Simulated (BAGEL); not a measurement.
**HF/6-31G(d) (density fitting with qzvpp-jkfit, spherical functions) run of CH6AlAs (SMILES C[AsH][AlH2])**

What is the energy change on altering one bond length of CH6AlAs at HF/6-31G* (density fitting with qzvpp-jkfit, spherical functions)? 

The results are computed with BAGEL 1.2.2.

1 further run of the same task is left out (set aside as unsound or not needed).

### 1 The molecule

The species is CH6AlAs (9 atoms), meant as a singlet with charge 0. As SMILES, `C[AsH][AlH2]`. Geometry: relaxed at PBE0-D4/def2-TZVP.

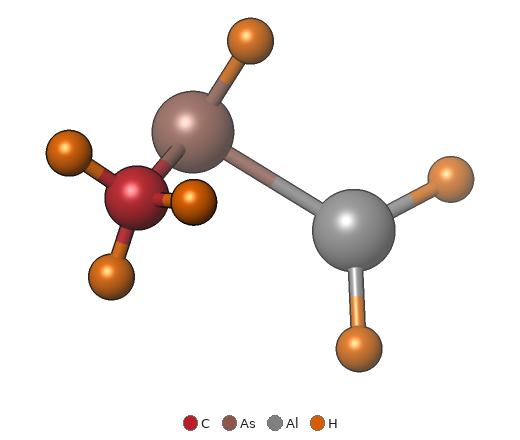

The structure, seen from a chosen angle (carbon red, arsenic brown, aluminium grey, hydrogen orange).

### 2 The energy at HF/6-31G(d) (density fitting with qzvpp-jkfit, spherical functions)

input.json reads:

```json
{ "bagel" : [

{
  "title" : "molecule",
  "basis" : "6-31gs.json",
  "df_basis" : "qzvpp-jkfit",
  "angstrom" : true,
  "geometry" : [
    { "atom" : "C", "xyz" : [   -0.476000,    1.159700,   -0.848800 ] },
    { "atom" : "As", "xyz" : [    0.508200,   -0.554800,   -1.021900 ] },
    { "atom" : "Al", "xyz" : [    0.155300,   -1.450100,    1.201600 ] },
    { "atom" : "H", "xyz" : [   -0.278300,    1.758200,   -1.737700 ] },
    { "atom" : "H", "xyz" : [   -1.541200,    0.931500,   -0.812600 ] },
    { "atom" : "H", "xyz" : [   -0.203000,    1.727200,    0.038100 ] },
    { "atom" : "H", "xyz" : [    1.894100,   -0.044000,   -0.644900 ] },
    { "atom" : "H", "xyz" : [    1.212900,   -2.461900,    1.818100 ] },
    { "atom" : "H", "xyz" : [   -1.183400,   -1.112000,    1.991000 ] }
  ]
},
{
  "title" : "hf"
},
{
  "title" : "print",
  "file" : "orbitals.molden",
  "orbitals" : true
}

]}
```

The basis set 6-31G* is read from a file made from the Basis Set Exchange's data (not shown).

Run with:

```sh
$ BAGEL_NUM_THREADS=1 BAGEL input.json > input.out
```

Log:

```text
* using 1 threads per process

  ===============================================================
  ===============================================================

  *** Geometry ***

  { "atom" : "C", "xyz" : [     -0.899510,      2.191515,     -1.604000 ] },
  { "atom" : "As", "xyz" : [      0.960359,     -1.048420,     -1.931111 ] },
  { "atom" : "Al", "xyz" : [      0.293474,     -2.740292,      2.270695 ] },
  { "atom" : "H", "xyz" : [     -0.525911,      3.322516,     -3.283777 ] },
  { "atom" : "H", "xyz" : [     -2.912446,      1.760280,     -1.535591 ] },
  { "atom" : "H", "xyz" : [     -0.383614,      3.263935,      0.071999 ] },
  { "atom" : "H", "xyz" : [      3.579330,     -0.083148,     -1.218684 ] },
  { "atom" : "H", "xyz" : [      2.292049,     -4.652317,      3.435711 ] },
  { "atom" : "H", "xyz" : [     -2.236302,     -2.101375,      3.762445 ] },

  Number of auxiliary basis functions:      577

  Since a DF basis is specified, we compute 2- and 3-index integrals:
    o Being stored without compression. Storage requirement is 0.027 GB

  Number of basis functions:       76
  Number of electrons      :       58

    * METHOD: MOLECULE                             0.38

  *** RHF ***

  === Nuclear Repulsion ===
   231.1797221086

      * DIIS with orbital gradients will be used.

  === RHF iteration (6-31gs.json) ===
      0      -2517.08492578          0.01054853           0.09
      1      -2517.14461974          0.00431103           0.09
      2      -2517.15350343          0.00130200           0.09
      3      -2517.15466236          0.00016762           0.09
      4      -2517.15469612          0.00005553           0.09
      5      -2517.15470077          0.00001731           0.09
      6      -2517.15470115          0.00000581           0.09
      7      -2517.15470119          0.00000176           0.09
      8      -2517.15470120          0.00000040           0.09
      9      -2517.15470120          0.00000015           0.09
     10      -2517.15470120          0.00000006           0.09
     11      -2517.15470120          0.00000002           0.09
     12      -2517.15470120          0.00000001           0.09
    * SCF iteration converged.

    * Permanent dipole moment:
           (    0.123896,    -0.372786,    -0.304408) a.u.

    * METHOD: HF                                   1.40

    * METHOD: PRINT                                0.01

  ===============================================================
```

It took 1.9 s on 1 thread of Arm Neoverse V1, shared host; peak memory 0.14 GiB.

### 3 The distorted shape, same level

input.json reads:

```json
{ "bagel": [

{
  "title": "molecule",
  "basis": "6-31gs.json",
  "df_basis": "qzvpp-jkfit",
  "angstrom": true,
  "geometry": [
    { "atom": "C", "xyz": [      -0.516950,       1.074575,      -0.981835 ] },
    { "atom": "As", "xyz": [       0.467250,      -0.639925,      -1.154935 ] },
    { "atom": "Al", "xyz": [       0.114350,      -1.535225,       1.068565 ] },
    { "atom": "H", "xyz": [      -0.319250,       1.673075,      -1.870735 ] },
    { "atom": "H", "xyz": [      -1.582150,       0.846375,      -0.945635 ] },
    { "atom": "H", "xyz": [      -0.203000,       1.727200,       0.038100 ] },
    { "atom": "H", "xyz": [       1.853150,      -0.129125,      -0.777935 ] },
    { "atom": "H", "xyz": [       1.171950,      -2.547025,       1.685065 ] },
    { "atom": "H", "xyz": [      -1.224350,      -1.197125,       1.857965 ] }
  ]
},

{ "title": "hf" },

{ "title": "print", "file": "orbitals.molden", "orbitals": true }

]}
```

The basis set 6-31G* is read from a file made from the Basis Set Exchange's data (not shown).

Run with:

```sh
$ BAGEL_NUM_THREADS=1 BAGEL input.json > input.out
```

Log:

```text
* using 1 threads per process

  ===============================================================
  ===============================================================

  *** Geometry ***

  { "atom" : "C", "xyz" : [     -0.976894,      2.030652,     -1.855399 ] },
  { "atom" : "As", "xyz" : [      0.882975,     -1.209283,     -2.182511 ] },
  { "atom" : "Al", "xyz" : [      0.216090,     -2.901155,      2.019295 ] },
  { "atom" : "H", "xyz" : [     -0.603295,      3.161654,     -3.535177 ] },
  { "atom" : "H", "xyz" : [     -2.989830,      1.599417,     -1.786991 ] },
  { "atom" : "H", "xyz" : [     -0.383614,      3.263935,      0.071999 ] },
  { "atom" : "H", "xyz" : [      3.501946,     -0.244011,     -1.470084 ] },
  { "atom" : "H", "xyz" : [      2.214665,     -4.813180,      3.184311 ] },
  { "atom" : "H", "xyz" : [     -2.313686,     -2.262238,      3.511045 ] },

  Number of auxiliary basis functions:      577

  Since a DF basis is specified, we compute 2- and 3-index integrals:
    o Being stored without compression. Storage requirement is 0.027 GB

  Number of basis functions:       76
  Number of electrons      :       58

    * METHOD: MOLECULE                             0.38

  *** RHF ***

  === Nuclear Repulsion ===
   230.4407491664

      * DIIS with orbital gradients will be used.

  === RHF iteration (6-31gs.json) ===
      0      -2517.07237164          0.01032485           0.09
      1      -2517.13029119          0.00424887           0.09
      2      -2517.13895289          0.00135815           0.09
      3      -2517.14016459          0.00017107           0.09
      4      -2517.14020151          0.00005420           0.09
      5      -2517.14020677          0.00001534           0.09
      6      -2517.14020714          0.00000562           0.09
      7      -2517.14020718          0.00000210           0.09
      8      -2517.14020718          0.00000052           0.09
      9      -2517.14020718          0.00000019           0.09
     10      -2517.14020718          0.00000006           0.09
     11      -2517.14020718          0.00000002           0.09
     12      -2517.14020718          0.00000001           0.09
    * SCF iteration converged.

    * Permanent dipole moment:
           (    0.121377,    -0.314768,    -0.275332) a.u.

    * METHOD: HF                                   1.38

    * METHOD: PRINT                                0.01

  ===============================================================
```

It took 1.9 s on 1 thread of Arm Neoverse V1, shared host; peak memory 0.14 GiB.

### 4 What came out

At HF/6-31G* (density fitting with qzvpp-jkfit, spherical functions):

| quantity | value |
| --- | --- |
| first shape: total energy | -2517.15470 Eh |
| first shape: dipole moment | 1.26 D |
| first shape: HOMO energy | -8.79 eV |
| first shape: LUMO energy | 1.00 eV |
| first shape: HOMO–LUMO gap | 9.79 eV |
| distorted shape: total energy | -2517.14021 Eh |
| distorted shape: dipole moment | 1.11 D |
| distorted shape: HOMO energy | -8.78 eV |
| distorted shape: LUMO energy | 0.99 eV |
| distorted shape: HOMO–LUMO gap | 9.77 eV |
| energy change with the C1–H6 bond stretched from 1.088 to 1.251 Å | 0.394 eV |

With the C1–H6 bond stretched from 1.088 to 1.251 Å the energy rises by 0.39 eV (9.1 kcal/mol). The first shape isn't relaxed at this level, so the change isn't measured from a minimum.
